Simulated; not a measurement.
# Amorphous 37Ga₂O₃-63Al₂O₃ (mol %): density of states

Amorphous 37Ga₂O₃-63Al₂O₃ (mol %). The cell has 135 atoms. It was melted and quenched with a classical force field, with Fe in place of Ga, then relaxed with the functional used here. A PBE calculation by the program (a plane-wave cutoff of 420 eV and the Γ point alone). The curves show what each element contributes.

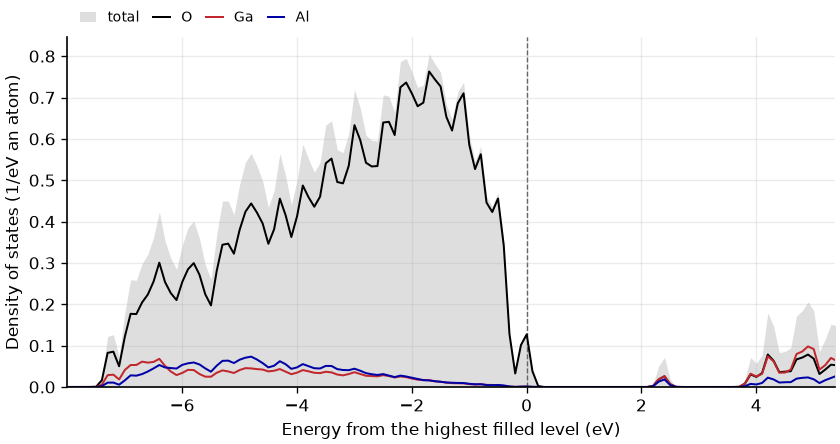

Filled and empty levels are 2.4 eV apart. Only the Γ point was run; other k-points may narrow this a little. The uppermost 1.5 eV of filled states are almost all O p. The lone peak at 2.4 eV is a single level: the Γ point catches only the bottom of that band, and more k-points would fill the empty stretch above it. Gaps from PBE are as a rule too small. Another cell of the same composition would give somewhat different levels, above all at the edges of the gap, where single levels can stand apart from the rest.

Run time: 60 s on 4 threads of Arm Neoverse V1, shared host (SCF and DOS, PBE, Al34Ga20O81, 135 atoms, k-mesh 1×1×1, cutoff 420 eV).
